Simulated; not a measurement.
La (P6_3/mmc, No. 194): the input geometry of a calculation; the starting structure was generated, so it need not be a known form of this composition.

```yaml
crystal:
  lattice:
    - [3.83868, 0.00000, 0.00000]
    - [-1.91934, 3.32439, 0.00000]
    - [0.00000, 0.00000, 6.16110]
  atoms:
    - { symbol: La, position: [0.33333, 0.66667, 0.25000] }
    - { symbol: La, position: [0.66667, 0.33333, 0.75000] }
```

### What will an iDPC-like image along [100] show? Simulated as the projected potential of neutral atoms (B = 0.5 Å²) blurred by a 1.30 Å probe, the thin-sample limit of integrated differential phase contrast. The speckle of an amorphous layer was added.

The columns repeat on a rectangular net of 3.32 × 6.16 Å (plane group p2mg). All columns are alike (La). The shortest distance between visible columns is 3.27 Å in projection. Along the beam the structure repeats every 3.84 Å (by the cell; the image doesn't show it).

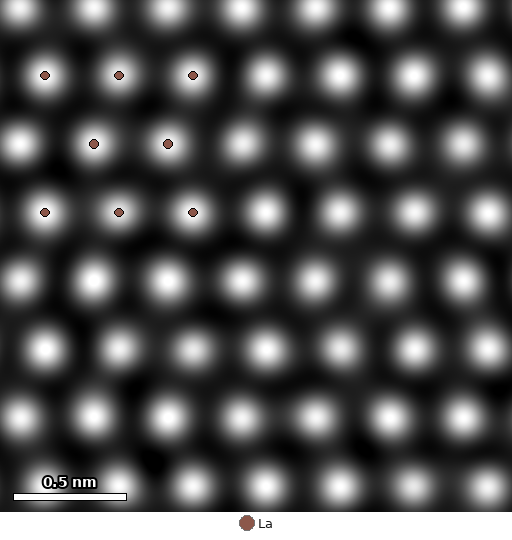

The simulated image, with the columns of the model marked in one corner.

The run behind this (2 atoms in its input) took 3 s of wall time on 2 threads (processor not recorded). The program was a development build.
